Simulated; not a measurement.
# Amorphous Si (76 atoms): a short ab initio trajectory, part 2 of 2

Wanted: a short trajectory of amorphous Si (76 atoms) with its pair distributions.

Kohn-Sham DFT, PBE, PAW (set soft_2), plane waves.

The cell: 76 Si. The quench rate of 10 K/ps is many orders above laboratory rates. The network of bonds at the start is that of the classical potential that made the cell. Sampling is at Γ alone, for a cell whose shortest periodic width is 12 Å.

So far. Step 2 (Dynamics at 600 K): Over the second half of 392 fs the temperature averages 584 K with swings of 57 K r.m.s. The atoms reach a mean square displacement of 0.18 Å² at the end; the farthest move is 1.13 Å. The count of bonds goes from 160 in the first frame to 162 in the last, by one set of cutoffs: 8 pairs passed out of them and 10 came within. The run spans 0.39 ps, too short for its means to be equilibrium values.

**3. Structure statistics late in the run**

The g(r) is a mean over the second half; what follows it is taken at the last frame.

Density 2.32 g/cm³, 20.12 Å³ an atom.

Mean of 14 frames. Pair distribution function in bins of 0.2 Å:

| r (Å) | total |
| --- | --- |
| 2.10 | 0.05 |
| 2.30 | 2.79 |
| 2.50 | 2.42 |
| 2.70 | 0.40 |
| 2.90 | 0.17 |
| 3.10 | 0.30 |
| 3.30 | 0.65 |
| 3.50 | 1.07 |
| 3.70 | 1.45 |
| 3.90 | 1.65 |
| 4.10 | 1.51 |
| 4.30 | 1.19 |
| 4.50 | 0.88 |
| 4.70 | 0.76 |
| 4.90 | 0.78 |
| 5.10 | 0.76 |
| 5.30 | 0.80 |
| 5.50 | 1.06 |
| 5.70 | 1.01 |

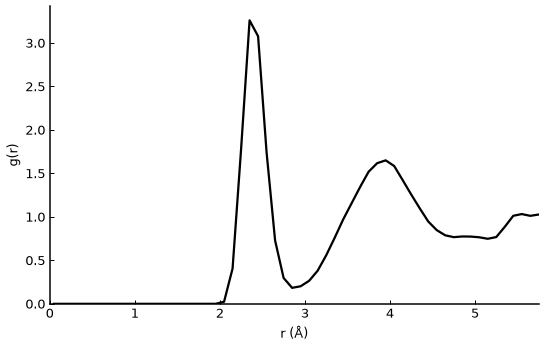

Pair distribution functions, lightly smoothed.

Bonds by pair of elements; cutoffs follow the first minimum of g(r), held within bounds set by covalent radii, and pairs that aren't listed don't count as bonded:

| pair A-B | cutoff (Å) | bonds | mean length (Å) | spread (Å) | shortest (Å) | B about A | A about B |
| --- | --- | --- | --- | --- | --- | --- | --- |
| Si-Si | 2.88 | 162 | 2.44 | 0.13 | 2.17 | 4.26 | 4.26 |

How many atoms have how many bonded neighbours:

| element | mean | 3 | 4 | 5 | 6 |
| --- | --- | --- | --- | --- | --- |
| Si | 4.26 | 1 | 57 | 15 | 3 |

Bond angles, per cent of each kind in bins of 5°:

| angle (°) | Si-Si-Si |
| --- | --- |
| 50–55 | 1.1 |
| 55–60 | 1.8 |
| 60–65 | 0.9 |
| 65–70 | 0.6 |
| 70–75 | 2.0 |
| 75–80 | 1.5 |
| 80–85 | 3.3 |
| 85–90 | 5.0 |
| 90–95 | 7.0 |
| 95–100 | 10.4 |
| 100–105 | 11.5 |
| 105–110 | 11.9 |
| 110–115 | 11.5 |
| 115–120 | 10.7 |
| 120–125 | 6.9 |
| 125–130 | 5.6 |
| 130–135 | 2.0 |
| 135–140 | 1.5 |
| 140–145 | 1.3 |
| 145–150 | 0.9 |
| 150–155 | 0.9 |
| 155–160 | 0.7 |
| 160–165 | 0.0 |
| 165–170 | 0.4 |
| 170–175 | 0.6 |

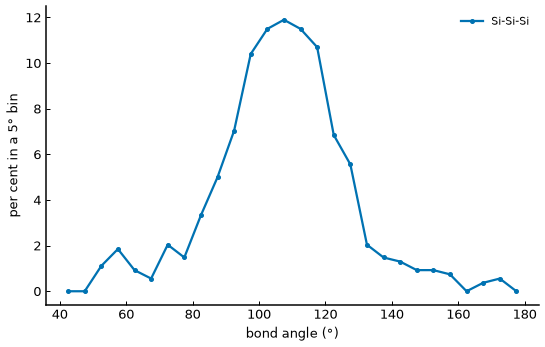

Distributions of the most common bond angles.

Bond angles (no mean is given where the spread exceeds 20°):

| angle | count | mean (°) | spread (°) |
| --- | --- | --- | --- |
| Si-Si-Si | 540 | 106 | 19.9 |

Bond length by coordination (bonds to H left out):

| element | coordination | atoms | mean bond length (Å) |
| --- | --- | --- | --- |
| Si | 3 | 1 | 2.41 |
| Si | 4 | 57 | 2.40 |
| Si | 5 | 15 | 2.51 |
| Si | 6 | 3 | 2.55 |

Rings of the network by King's shortest-path rule, up to 12 atoms, one path for each pair of neighbours; H, halogens, alkali and alkaline-earth atoms are left out, and the last column divides by all other atoms, bonded or not:

| ring size (atoms) | rings | per network atom |
| --- | --- | --- |
| 3 | 9 | 0.118 |
| 4 | 15 | 0.197 |
| 5 | 52 | 0.684 |
| 6 | 68 | 0.895 |
| 7 | 38 | 0.5 |
| 8 | 3 | 0.039 |

The first peak of g(r) lies near 2.4 Å. With the cutoffs above, 75 % of Si atoms have 4 bonded neighbours. Bonds at Si atoms with 4 neighbours average 2.40 Å, against 2.55 Å at those with 6. Rings of 6 atoms are the most common (37 % of those counted); sizes run from 3 to 8.

**4. Single point at the last frame**

The last frame is solved again with fuller output, to read the electronic structure of a thermally displaced geometry.

Contents of input.yaml:

```yaml
crystal:
  lattice:
    - [11.5206, 0.0, 0.0]
    - [0.0, 11.5206, 0.0]
    - [0.0, 0.0, 11.5206]
  atoms:
    - { symbol: Si, position: [0.92953, 0.27944, 0.0327] }
    - { symbol: Si, position: [0.64882, 0.37008, 0.12556] }
    - { symbol: Si, position: [0.04477, 0.04889, 0.19721] }
    - { symbol: Si, position: [0.29016, 0.27185, 0.06211] }
    [... 66 atom lines left out ...]
    - { symbol: Si, position: [0.84482, 0.4513, 0.89287] }
    - { symbol: Si, position: [0.31428, 0.5563, 0.4844] }
    - { symbol: Si, position: [0.98626, 0.18401, 0.52536] }
    - { symbol: Si, position: [0.15809, 0.13689, 0.61397] }
    - { symbol: Si, position: [0.6577, 0.81178, 0.62986] }
    - { symbol: Si, position: [0.74568, 0.61522, 0.29178] }
kpoints:
  mp_grid: { grid: [1, 1, 1] }
hamiltonian:
  xc: pbe
scf:
  occupations: { method: fermi_dirac, width: 0.05 }
output:
  forces: true
  stress: true
  populations: intrinsic
  dos:
    method: { smearing: { sigma: 0.08 } }
    de: 0.1
    projected: { site_lists: { Si: [Si] } }
  eigenvalues: true
  write_density: true
  write_potential: true
  volumetric_format: npy
```

Started as:

```
$ dft run input.yaml --threads 4 --pin off --max-ram 8192MiB --backend cpu --events-out ev --progress --plain --runs-dir out
```

Numbers of over 12 decimals in the logs are rounded to 6 here.

The program printed:

```text
[...]
Crystal: 76 atoms, lattice volume = 1529.063 Å³
Basis set: ecut = 420 eV, 29855 PW (Γ), exchange–correlation on 160×160×160 points (8 copies of the dense FFT grid, shifted against one another)
Bands: 228, of which v1, the nominal top of the filled ones, is band 152 counted from 1 (151 counted from 0)
Symmetry: 1 space group operations
[...]
k-points: 1
[...]
SCF iter   1: F=—  HF=-48294.561727 eV  |F-HF|=—  |Δ(HF+E_count)|=         —  Δρ=3.99e-3  dr2=5.95e-1  ethr=1.77e-3  ⟨swp⟩=6.0  Hψ=1063  notcnv=0  defer=33
[...]
SCF iter   9: F=-48294.463848 eV  HF=-48294.463848 eV  |F-HF|=5.03e-9  |Δ(HF+E_count)|=   1.83e-7  Δρ=1.05e-6  dr2=6.67e-8  ethr=3.29e-11  ⟨swp⟩=20.0  Hψ=1955  notcnv=0
SCF 1 converged in 9 iterations: F = -48294.463848 eV  dr2 = 6.67e-8
[...]
SCF converged after 9 iterations
Free energy (F): -48294.463848 eV
[...]
Internal energy: -48294.322759 eV  (E = F + TS)
E sigma→0 (E₀):  -48294.393304 eV
Entropy (-TS):   -0.141089 eV (-1.856 meV/atom)
Fermi energy:    6.348936 eV
[...]
--- Forces (eV/Å), atoms counted from 1 ---
  atom   1  Si    -0.19097776    -0.09946194     0.89735508
  atom   2  Si     0.04295757     0.63791796    -1.09630234
  atom   3  Si     0.33741802     0.78278486     0.58221339
  atom   4  Si     0.96363289     0.51124433     1.05025381
  atom   5  Si     0.48199888     0.38018868    -0.33129990
  atom   6  Si    -0.89910167    -0.69393924    -0.26582497
  atom   7  Si    -0.73931174     0.10810688     0.62847563
  atom   8  Si    -0.22809703     1.02898912    -1.73379790
  atom   9  Si     1.23785239     0.01528865     0.30929380
  atom  10  Si     0.58852182     0.15610764     0.19738134
  atom  11  Si     0.02915518     0.47613725     0.61844306
  atom  12  Si     0.19255513    -0.23652915     0.29720650
  atom  13  Si    -1.23906893     0.50051559    -1.61582206
  atom  14  Si    -0.19760197     0.42969757    -0.08018433
[...]
atom  75  Si     0.81297533    -1.31183481     1.05379521
  atom  76  Si    -1.23614869     0.45671745    -0.03553116
  max |Σ_I F_I| component: 2.25e-5 eV/Å
--- Stress (GPa, compression-positive) ---
       -0.036537      -0.229947       1.468826
       -0.229947      -1.501866       1.439010
        1.468826       1.439010       0.381916
  P = ⅓ Tr σ = -0.3855 GPa (-3.855 kbar)
--- Band table (eV) ---
[...]
--- intrinsic populations: 76 sites ---
  site symbol       q [e]
     0     Si      3.9885
     1     Si      3.9946
     2     Si      3.9509
[...]
75     Si      4.0860
  spilling = 0.000000 (of n_electrons = 304.000000)
```

The job ended after 18 s (4 threads of Intel Xeon Platinum 8259CL at 2.50GHz (Skylake/Cascade Lake), shared host; peak memory 1.4 GiB; 53 s of CPU time).

Numbers from this run:

- free energy: -48294.4638 eV
- free energy per atom: -635.4535 eV/atom
- SCF cycles: 9
- pressure: -0.3855 GPa
- r.m.s. force component: 0.6654 eV/Å
- longest force: 2.722 eV/Å
- Fermi energy: 6.349 eV
- levels partly filled by over 2 per cent: 2

Neighbours are counted within 2.88 Å (Si-Si), the cutoffs taken from the dynamics.

Length of the force by element and coordination:

| element | coordination | atoms | mean length of the force (eV/Å) | spread | least | most |
| --- | --- | --- | --- | --- | --- | --- |
| Si | all | 76 | 1.03 | 0.521 | 0.0582 | 2.72 |
| Si | 3 | 1 | 0.831 | 0 | 0.831 | 0.831 |
| Si | 4 | 57 | 1.07 | 0.532 | 0.0582 | 2.72 |
| Si | 5 | 15 | 0.927 | 0.494 | 0.426 | 2.00 |
| Si | 6 | 3 | 0.831 | 0.361 | 0.345 | 1.21 |

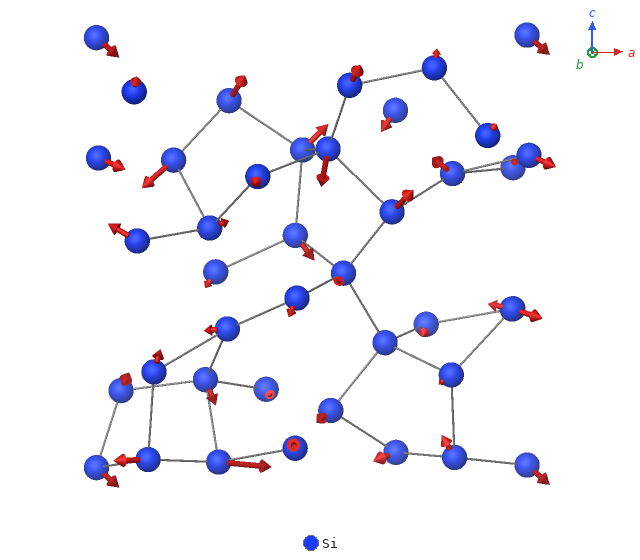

Forces as arrows; the longest in the cell is 2.72 eV/Å. Drawn is a slice 6 Å thick, seen along the normal of the ac plane. Bonds to atoms that aren't drawn are left out.

Intrinsic-atomic-orbital charges by element and coordination:

| element | coordination | atoms | mean charge (e) | spread | least | most |
| --- | --- | --- | --- | --- | --- | --- |
| Si | all | 76 | 0 | 0.0401 | -0.133 | 0.14 |
| Si | 3 | 1 | 0.0616 | 0 | 0.0616 | 0.0616 |
| Si | 4 | 57 | -0.0029 | 0.0338 | -0.133 | 0.0671 |
| Si | 5 | 15 | -0.0021 | 0.0531 | -0.101 | 0.14 |
| Si | 6 | 3 | 0.0444 | 0.039 | 0.0138 | 0.0994 |

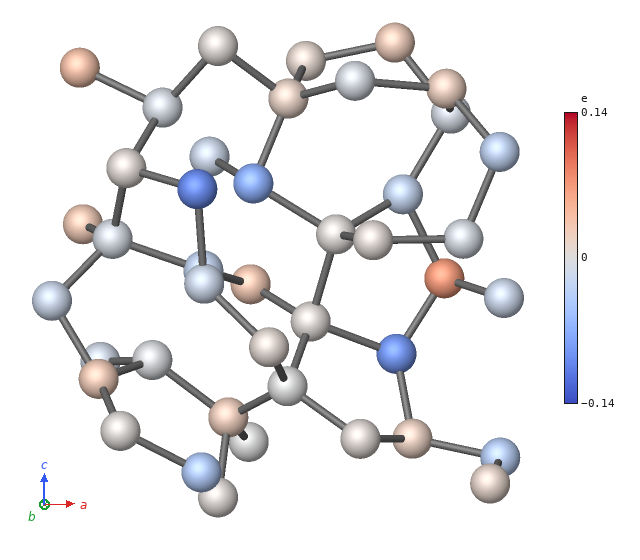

Atoms coloured by intrinsic-atomic-orbital charge. Drawn is a slice 6 Å thick, seen along the normal of the ac plane.

Density of states as counts of states in windows of 1 eV (from the Fermi level), total and the larger projections:

| from (eV) | to (eV) | total | Si p | Si s |
| --- | --- | --- | --- | --- |
| -13 | -12 | 2.0 | 0.1 | 1.9 |
| -12 | -11 | 12.1 | 3.3 | 8.7 |
| -11 | -10 | 21.1 | 7.0 | 14.0 |
| -10 | -9 | 18.4 | 6.3 | 12.0 |
| -9 | -8 | 18.9 | 7.1 | 11.8 |
| -8 | -7 | 25.6 | 11.1 | 14.3 |
| -7 | -6 | 20.2 | 11.0 | 9.0 |
| -6 | -5 | 19.6 | 13.3 | 6.2 |
| -5 | -4 | 25.8 | 21.1 | 4.5 |
| -4 | -3 | 34.6 | 29.5 | 4.7 |
| -3 | -2 | 44.5 | 39.8 | 4.0 |
| -2 | -1 | 42.1 | 38.0 | 3.3 |
| -1 | 0 | 19.9 | 16.3 | 2.8 |
| 0 | 1 | 24.0 | 16.3 | 5.6 |
| 1 | 2 | 34.8 | 23.2 | 7.3 |
| 2 | 3 | 46.0 | 30.1 | 7.7 |

The curve was stored every 0.100 eV, coarse against its broadening of 0.08 eV, so these counts are rough.

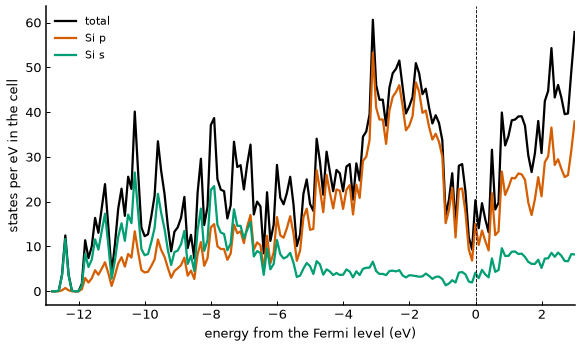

Total and projected density of states, with the broadening of the input.

The levels nearest the highest filled one (over half full), pooled over k-points and spins:

| level less the highest filled one (eV) | occupation |
| --- | --- |
| -0.487 | 2 |
| -0.451 | 2 |
| -0.364 | 2.00 |
| -0.306 | 2.00 |
| -0.204 | 1.99 |
| 0 | 1.38 |
| 0.0822 | 0.596 |
| 0.238 | 0.037 |
| 0.307 | 0.009 |
| 0.498 | 0 |
| 0.538 | 0 |
| 0.591 | 0 |

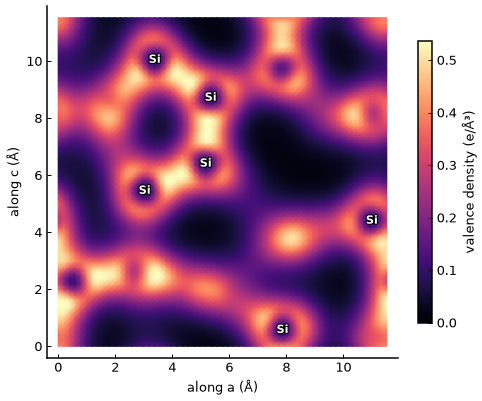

Valence density in the ac plane at fractional y = 0.029, with atoms of Si within 0.2 Å of it. It is the smooth field of the valence electrons, not physical close to the nuclei.

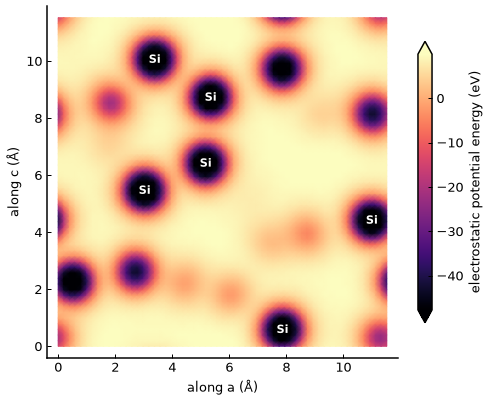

Electrostatic potential energy in the ac plane at fractional y = 0.029, with atoms of Si within 0.2 Å of it. With pseudopotentials it is smooth inside the atoms' cores, unlike the true potential.

Intrinsic-atomic-orbital charges run from -0.13 to +0.14 e. Within 0.4 eV of the Fermi level the largest share is Si p (78 % of the projected weight).

Local excerpt of 10 atoms (numbers count through the whole input) about Si68, whose charge lies farthest from its element's mean; x, y, z are measured from there.

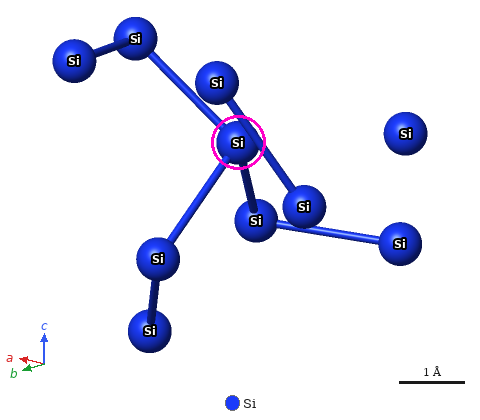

The atoms of the table, within 3.4 Å (arrows a, b, c point along x, y, z); some may hide others; the central atom is ringed.

| atom | x | y | z | distance (Å) | bonds | intrinsic-atomic-orbital charge (e) | Fx | Fy | Fz (eV/Å) |
| --- | --- | --- | --- | --- | --- | --- | --- | --- | --- |
| Si68 | 0.00 | 0.00 | 0.00 | 0.00 | 5 | 0.14 | -1.44 | -0.79 | -1.15 |
| Si46 | 1.53 | 0.64 | 1.53 | 2.25 | 4 | -0.01 | 0.59 | -1.47 | 1.23 |
| Si10 | 0.86 | -1.47 | -1.70 | 2.41 | 5 | -0.08 | 0.59 | 0.16 | 0.20 |
| Si74 | -0.03 | 1.96 | -1.45 | 2.44 | 6 | 0.01 | 0.95 | 0.33 | 0.67 |
| Si25 | -2.11 | -1.49 | 0.20 | 2.60 | 5 | -0.10 | 1.01 | -0.88 | -0.39 |
| Si15 | -2.35 | 1.22 | -0.37 | 2.68 | 6 | 0.10 | 0.07 | 0.31 | 0.13 |
| Si18 | -1.54 | 2.35 | 1.70 | 3.29 | 5 | 0.00 | 0.04 | -0.44 | -0.46 |
| Si35 | 1.18 | 0.72 | -3.06 | 3.36 | 5 | 0.03 | -0.30 | -0.15 | -0.43 |
| Si56 | -1.15 | -2.52 | -1.94 | 3.38 | 4 | 0.03 | -1.13 | 0.39 | 0.66 |
| Si13 | 0.96 | 2.78 | 1.71 | 3.40 | 4 | 0.03 | -1.24 | 0.50 | -1.62 |

The column of bonds counts only the pairs Si-Si within 2.88 Å; other neighbours, such as metal atoms beside each other in a compound, aren't counted, and periodic images can show an atom twice.

**5. What came out**

| Quantity | Value |
| --- | --- |
| mean temperature, second half | 583.9 K |
| temperature swing, second half | 57.27 K |
| free energy per atom | -635.4535 eV/atom |
| pressure | -0.3855 GPa |
| r.m.s. force component | 0.6654 eV/Å |
| wall time of the 2 DFT runs | 17 min |

Over the second half of 392 fs the temperature averages 584 K with swings of 57 K r.m.s. The count of bonds goes from 160 in the first frame to 162 in the last, by one set of cutoffs: 8 pairs passed out of them and 10 came within. The run spans 0.39 ps, too short for its means to be equilibrium values. With the cutoffs above, 75 % of Si atoms have 4 bonded neighbours. Counting bands leaves a spacing of only 0.082 eV (at Γ alone), which the smearing bridges: 2 levels are partly filled by over 2 %, so a gap, if any, is small at this level.

Caveats: The starting topology of bonds comes from the classical model; in DFT 8 of its 160 bonded pairs passed out of the cutoffs and 10 came within them. The pressure of a single frame lacks the kinetic term, about 0.40 GPa here.

Calculation beside experiment:

| quantity | measured | this cell | difference | method of the measurement |
| --- | --- | --- | --- | --- |
| number of Si about Si | 3.9 | 4.26 | +9.3 % | X-ray diffraction |

The cell differs from the measured neighbour counts by up to 9.3 %. The network comes from the model that made the cell; in DFT 8 of its 160 bonded pairs passed out of the cutoffs and 10 came within them. Our coordination numbers hang on a cutoff, and experiments count neighbours in their own ways.

[Logs are printed without paths, hosts, clocks, repeated set-up lines and the standing remarks that a program may print on its own settings, such as how far it seeks lower states.]

[Hosts, paths, dates, database ids (printed as entryN), source tags and the programs' standing remarks are cut or masked in the printed files.]
